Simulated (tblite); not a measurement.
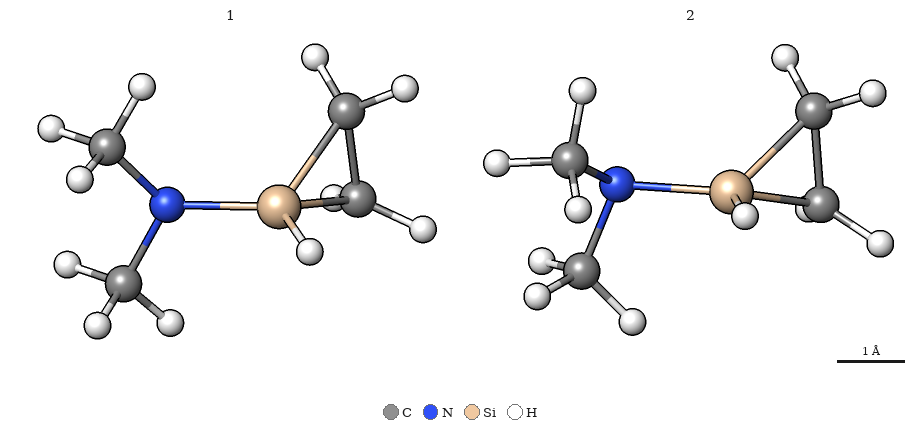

Two geometries of C₄H₁₁NSi, drawn at one scale. One is the start of a relaxation, the other its converged end. Style: ball-and-stick. Shown from a free direction.

All numbers below come from GFN2-xTB geometry optimisation, gas phase in tblite 0.8.0. 

**Which of the two is the end point?**

Structure 1 is the relaxed one. The energy falls by 0.824 eV in 101 geometry steps. The atom that moves furthest after the best rigid fit is an H atom (0.81 Å). Largest moves by element: H 0.81 Å, N 0.44 Å, Si 0.31 Å, C 0.30 Å. Among the contacts that change: N–Si 1.779 → 1.717 Å, C–H 1.128 → 1.080 Å, C–Si 1.834 → 1.877 Å, C–H 1.122 → 1.098 Å. Among the angles between lasting bonds that change: C–N–Si 105.2° → 120.6°, C–N–Si 111.4° → 120.4°, C–N–C 104.9° → 112.2°.

The GFN2-xTB geometry optimisation behind this (17 atoms in its input) needed 1 s on one thread of Arm Neoverse N1, with a peak memory of 0.18 GiB. The host was shared with other jobs.
